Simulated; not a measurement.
# Phonon sideband

A model of a colour centre with displaced harmonic modes; the modes are chosen for illustration and stand for no material. The left panel shows two vibrations and how strongly an electronic transition excites each, the right one the spectrum that follows at 600 K. The transition without any vibration lies at 12.713 eV (dashed).

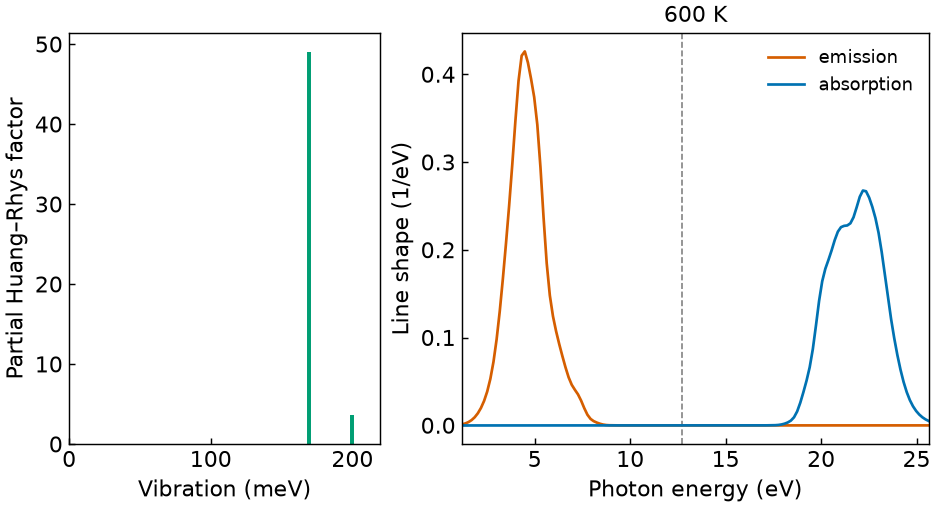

The Huang–Rhys factors add up to 52.65, the mean number of quanta that the transition leaves behind at low temperature. The mode at 169.5 meV carries the largest part of the relaxation energy, which is 9.03 eV in all. At absolute zero the zero-phonon line has a share exp(−52.65) = 1.4 × 10⁻²³ of the line shape, before the factor of the photon energy that emission and absorption add, so the spectrum is all sideband. Emission peaks at 4.478 eV and absorption at 22.190 eV, on either side of the zero-phonon line.

Unless a measurement is named, the values are calculated.

The run (sum-sidebands (post-processing)) took 3.8 s on 1 thread of AMD EPYC 7R43 (Zen 3), shared host.
